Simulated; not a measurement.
# A ladder of settings on Cu/Pt superlattice along [001] (72 atoms), part 3 of 3

Aim: see how far forces, energy and pressure of Cu/Pt superlattice along [001] (72 atoms) move when the settings change, and what each change costs. A setting counts as converged where the r.m.s. difference of forces stays under 1 % of the r.m.s. force.

Kohn-Sham DFT, PBE, PAW (set soft_2), plane waves.

The cell: 54 Cu and 18 Pt. The host structure and its lattice constant were typed by rule, without a check against the phase diagram. No spin–orbit coupling is included.

So far. Step 5 (Functional r2SCAN (500 eV)): Forces differ from the reference by 33 meV/Å r.m.s., 30 % of their size; the pressure by -6.5 GPa. It took 7.5 min and 14 cycles; the reference's time can't be set against it, since the two runs asked for unlike analyses. Step 6 (Support functions medium): Forces differ from the reference by 1.5 meV/Å r.m.s., 1.4 % of their size, over a tolerance of 1 %; the energy by -3.2 meV/atom.

## (9) Structure statistics

Bonds and neighbours are counted at the geometry of the runs.

Density 12.7 g/cm³, 12.64 Å³ an atom.

g(r), total and by pair (bins of 0.2 Å):

| r (Å) | total | Cu-Cu | Cu-Pt | Pt-Pt |
| --- | --- | --- | --- | --- |
| 2.40 | 1.64 | 2.92 | 0.00 | 0.00 |
| 2.60 | 3.88 | 4.21 | 4.04 | 0.00 |
| 2.80 | 3.24 | 3.48 | 0.00 | 20.55 |
| 3.00 | 0.27 | 0.47 | 0.00 | 0.00 |
| 3.20 | 0.50 | 0.46 | 0.65 | 0.00 |
| 3.40 | 0.00 | 0.00 | 0.00 | 0.00 |
| 3.60 | 0.00 | 0.00 | 0.00 | 0.00 |
| 3.80 | 0.18 | 0.00 | 0.48 | 0.00 |
| 4.00 | 1.30 | 1.74 | 0.00 | 5.20 |
| 4.20 | 1.71 | 2.05 | 1.47 | 0.00 |
| 4.40 | 0.00 | 0.00 | 0.00 | 0.00 |
| 4.60 | 2.79 | 4.12 | 1.25 | 0.00 |
| 4.80 | 1.33 | 0.00 | 2.40 | 6.90 |
| 5.00 | 1.79 | 2.48 | 1.04 | 0.00 |
| 5.20 | 0.38 | 0.00 | 1.00 | 0.00 |
| 5.40 | 0.35 | 0.00 | 0.93 | 0.00 |
| 5.60 | 0.98 | 0.88 | 0.86 | 2.63 |
| 5.80 | 0.15 | 0.27 | 0.00 | 0.00 |
| 6.00 | 0.68 | 1.21 | 0.00 | 0.00 |
| 6.20 | 1.50 | 1.50 | 0.71 | 6.25 |
| 6.40 | 2.02 | 2.19 | 2.10 | 0.00 |
| 6.60 | 0.23 | 0.00 | 0.60 | 0.00 |
| 6.80 | 0.71 | 0.39 | 1.30 | 0.00 |
| 7.00 | 1.73 | 1.96 | 1.66 | 0.00 |
| 7.20 | 1.73 | 1.71 | 2.04 | 0.00 |
| 7.40 | 0.92 | 0.65 | 0.98 | 2.96 |
| 7.60 | 0.44 | 0.47 | 0.47 | 0.00 |
| 7.80 | 0.66 | 0.44 | 0.87 | 1.31 |

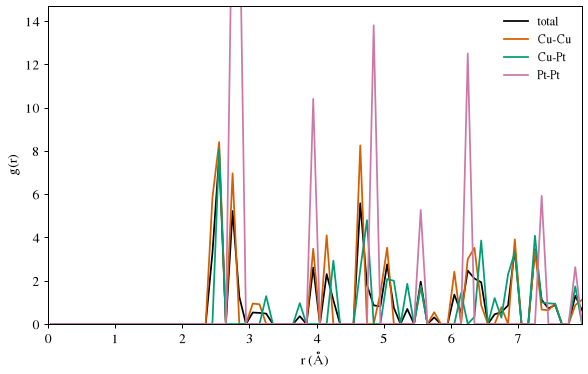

Pair distribution functions, with peaks cut at 14.

Neighbours by pair of elements; one cutoff, the widest of the pairs' first minima of g(r), serves all pairs of this metal (cutoffs were set anew for this text, so counts can differ from the run's own analysis):

| pair A-B | cutoff (Å) | bonds | mean length (Å) | spread (Å) | shortest (Å) | B about A | A about B |
| --- | --- | --- | --- | --- | --- | --- | --- |
| Cu-Cu | 3.11 | 306 | 2.63 | 0.173 | 2.49 | 11.3 | 11.3 |
| Cu-Pt | 3.11 | 72 | 2.59 | 0 | 2.59 | 1.33 | 4 |
| Pt-Pt | 3.11 | 72 | 2.79 | 0.018 | 2.77 | 8 | 8 |

How many atoms have how many bonded neighbours:

| element | mean | 12 | 13 |
| --- | --- | --- | --- |
| Cu | 12.7 | 18 | 36 |
| Pt | 12 | 18 | 0 |

First main peaks of g(r), for some of the pairs, lie near 2.50 Å (Cu-Cu), 2.58 Å (Cu-Pt) and 2.80 Å (Pt-Pt). By these cutoffs 67 % of Cu atoms have 13 and all Pt atoms have 12 bonded neighbours.

The surroundings of Cu1, which bears the longest force, nearest first, numbered as they follow in the input and with coordinates relative to it.

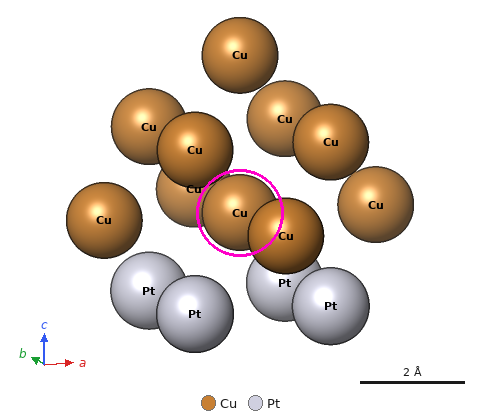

The atoms of the table, within 3.1 Å (arrows a, b, c point along x, y, z); some may hide others; the central atom is ringed.

| atom | x | y | z | distance (Å) | bonds | intrinsic-atomic-orbital charge (e) | Fx | Fy | Fz (eV/Å) |
| --- | --- | --- | --- | --- | --- | --- | --- | --- | --- |
| Cu1 | 0.00 | 0.00 | 0.00 | 0.00 | 13 | 0.17 | 0.000 | 0.000 | 0.343 |
| Cu30 | -1.39 | -1.39 | 1.54 | 2.49 | 12 | 0.09 | 0.000 | 0.000 | 0.110 |
| Cu9 | -1.39 | 1.39 | 1.54 | 2.49 | 12 | 0.09 | 0.000 | 0.000 | 0.110 |
| Cu28 | 1.39 | -1.39 | 1.54 | 2.49 | 12 | 0.09 | 0.000 | 0.000 | 0.110 |
| Cu7 | 1.39 | 1.39 | 1.54 | 2.49 | 12 | 0.09 | 0.000 | 0.000 | 0.110 |
| Pt72 | -1.39 | -1.39 | -1.69 | 2.59 | 12 | -0.28 | 0.000 | 0.000 | -0.097 |
| Pt58 | 1.39 | 1.39 | -1.69 | 2.59 | 12 | -0.28 | 0.000 | 0.000 | -0.097 |
| Pt60 | -1.39 | 1.39 | -1.69 | 2.59 | 12 | -0.28 | 0.000 | 0.000 | -0.097 |
| Pt70 | 1.39 | -1.39 | -1.69 | 2.59 | 12 | -0.28 | 0.000 | 0.000 | -0.097 |
| Cu2 | 2.77 | 0.00 | 0.00 | 2.77 | 13 | 0.17 | 0.000 | 0.000 | 0.343 |
| Cu4 | 0.00 | 2.77 | 0.00 | 2.77 | 13 | 0.17 | 0.000 | 0.000 | 0.343 |
| Cu3 | -2.77 | 0.00 | 0.00 | 2.77 | 13 | 0.17 | 0.000 | 0.000 | 0.343 |
| Cu13 | 0.00 | -2.77 | 0.00 | 2.77 | 13 | 0.17 | 0.000 | 0.000 | 0.343 |
| Cu10 | 0.00 | 0.00 | 3.09 | 3.09 | 13 | 0.02 | 0.000 | 0.000 | 0.057 |

The column of bonds counts only the pairs Cu-Cu within 3.11 Å, Cu-Pt within 3.11 Å, Pt-Pt within 3.11 Å; other neighbours, such as metal atoms beside each other in a compound, aren't counted, and periodic images can show an atom twice.

## (10) Results

```
free energy per atom        : -8099.6677 eV/atom
density                     : 12.67 g/cm³
pressure                    : 4.023 GPa
r.m.s. force component      : 0.1088 eV/Å
wall time of the 5 DFT runs : 23 min
```

**Reading.** No finished run tests a higher cutoff or a denser k-mesh on its own, so convergence there is open, and in a cell without a clear gap sampling can be the largest error. Of the numerical variants, support functions medium (1.4 %) and Γ point alone (192 %) lie over 1 %. Among the changes of functional, dispersion, potentials or spin set against this reference, functional BLYP moves the forces most, by 63 meV/Å r.m.s. (58 %). At 72 atoms the run with support functions medium takes roughly 1.3 times the time of plane waves (whose run also made extra analyses, so the like-for-like ratio is larger), in 15 SCF cycles against 12. Differences between support functions and plane waves include what basis error the plane-wave run still has.

30 levels are partly filled, by over 2 % (on the run's k-points), as in a metal. With the cutoffs above, 67 % of Cu atoms have 13 and all Pt atoms have 12 bonded neighbours.

**Limits.** The geometry was minimised with a classical potential and isn't relaxed at this level: its force components are 0.11 eV/Å r.m.s. The pressure of 4.0 GPa shows the cell to be compressed for this functional.

Wall times in the study that this comes from, which may hold more runs than are used here (Cu3Pt, 72 atoms), all on 4 threads of Arm Neoverse V2, shared host:

| run | level | k-mesh | cutoff | wall time |
| --- | --- | --- | --- | --- |
| SCF and DOS | PBE | 2×2×2 | 420 eV | 4.5 min |
| SCF and DOS | BLYP | 2×2×2 | 420 eV | 4.6 min |
| SCF and DOS (altered settings) | PBE | 1×1×1 | 420 eV | 37 s |
| SCF and DOS | r2SCAN | 2×2×2 | 500 eV | 7.5 min |
| SCF | PBE, medium-accuracy support functions | 2×2×2 | 420 eV | 5.9 min |

[Logs are printed without paths, hosts, clocks, repeated set-up lines and the standing remarks that a program may print on its own settings, such as how far it seeks lower states.]

[Hosts, paths, dates, database ids (printed as entryN), source tags and the programs' standing remarks are cut or masked in the printed files.]
